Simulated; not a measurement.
# BFH4O2Si (SMILES OB(F)O[SiH3]): what the fields show

The calculation's input:

```
crystal:
  periodic: [false, false, false]
  atoms:
    - { symbol: O, position_ang: [-1.7326, 0.9504, 0.7474] }
    - { symbol: B, position_ang: [-0.489, 1.1759, 0.0847] }
    - { symbol: F, position_ang: [0.3846, 2.2047, 0.5464] }
    - { symbol: O, position_ang: [-0.0742, 0.4159, -1.1135] }
    - { symbol: Si, position_ang: [0.7026, -0.9892, -0.5647] }
    - { symbol: H, position_ang: [-1.6181, 0.3278, 1.4323] }
    - { symbol: H, position_ang: [1.9423, -0.5743, 0.1828] }
    - { symbol: H, position_ang: [1.1332, -1.7882, -1.7063] }
    - { symbol: H, position_ang: [-0.1603, -1.7692, 0.3738] }
basis:
  gaussian: { orbitals: def2-SVP }
hamiltonian:
  xc: r2scanh
  dispersion: d4
relax:
  f_tol: 0.015
  max_steps: 40
output:
  orbitals: {}
```

Launched as:

```sh
dft run input.yaml --threads 2 --pin off --max-ram 3072MiB --backend cpu --events-out ev --progress --plain --runs-dir out
```

The fields are those of the run's last geometry, not of the input's.

All numbers below come from an electronic-structure code, RKS r2SCANh-D4/def2-SVP.

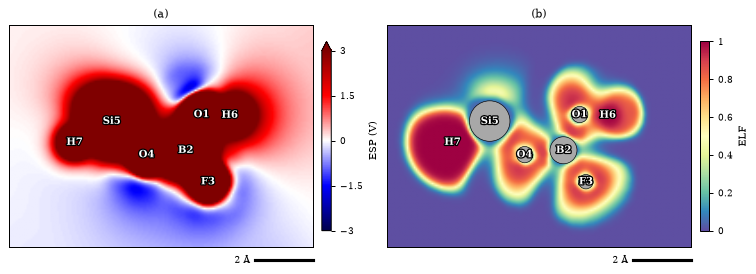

Figure 1. (a) electrostatic potential; (b) electron localisation function on the plane of atoms B2, O1 and H6. Grey discs cover the atomic cores in the ELF map.

Describe what can be read from this map.

The section cuts through O, B, F, Si and H sites. B–F (1.33 Å): the ELF peaks at about 0.85 between the atoms; a polar covalent bond. B–O (1.35 Å): the ELF peaks at about 0.90 between the atoms: a short, strongly polar bond. Si–O (1.68 Å): the ELF peaks at about 0.85 between the atoms (a polar covalent bond). O–H (0.96 Å): the ELF climbs to about 1 towards the hydrogen, as it does in any bond to H: a covalent bond by its length. Si–H (1.48 Å): the ELF climbs to about 1 towards the hydrogen. The ELF also peaks beside F3, O4 and O1, away from the bonds: lone-pair regions. In this plane, outside the dense part of the molecule, the potential is most negative (−1.6 V) near O1.

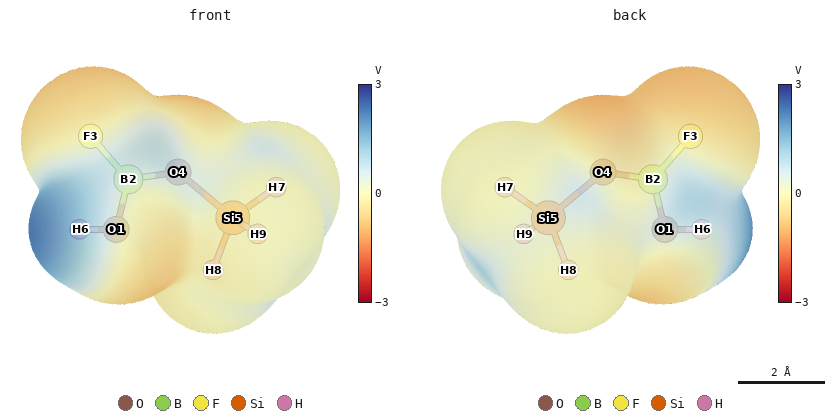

Figure 2. The molecular electrostatic potential painted on the density surface at 0.001 e/bohr³, seen from the front and from behind; the colour scale runs from red (negative) to blue (positive).

Which sites attract a positive test charge, and which a negative one?

A positive charge is drawn to the negative regions and a negative charge to the positive ones. The most negative region (about −1.1 V) lies over O4, the most positive (about +2.3 V) over H6. O4 is a likely acceptor of a hydrogen bond.

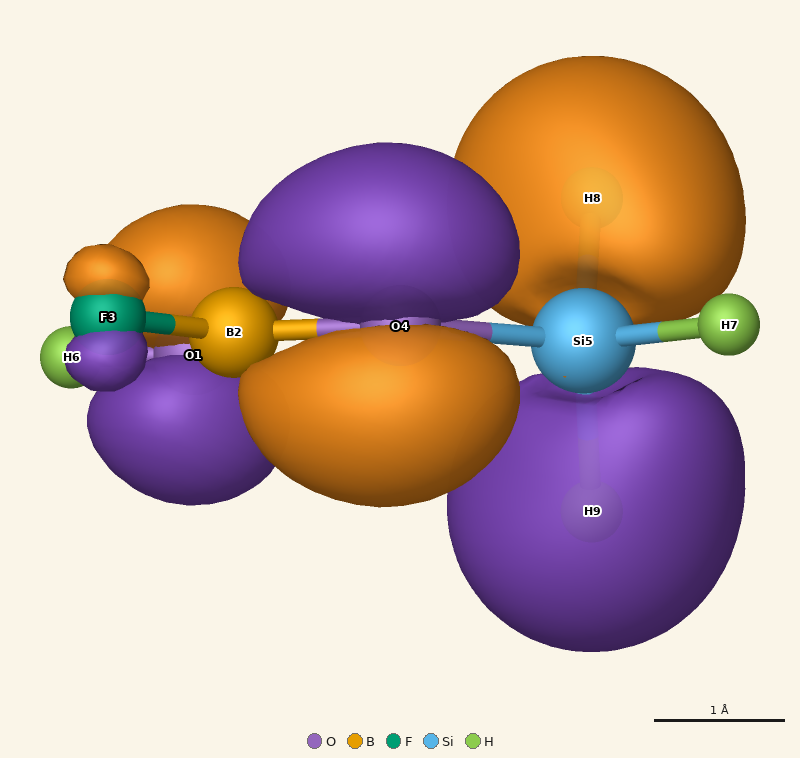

Figure 3. The HOMO at ±0.08 Å⁻³ᐟ² (orange and purple are the two phases), seen from one side.

What is the character of this orbital?

Its weight (Hirshfeld) is mainly on O4 (about 30 %), Si5 (about 20 %), H8 (about 15 %), H9 (about 15 %) and O1 (about 10 %). Its energy is −8.56 eV.

The r2SCANh-D4/def2-SVP relaxation behind this (9 atoms in its input) took 68 s (wall time) on 2 threads of Intel Xeon 6975P-C (Granite Rapids), with a peak memory of 0.23 GiB. The host was shared, so the time is rough. The program was a development build.
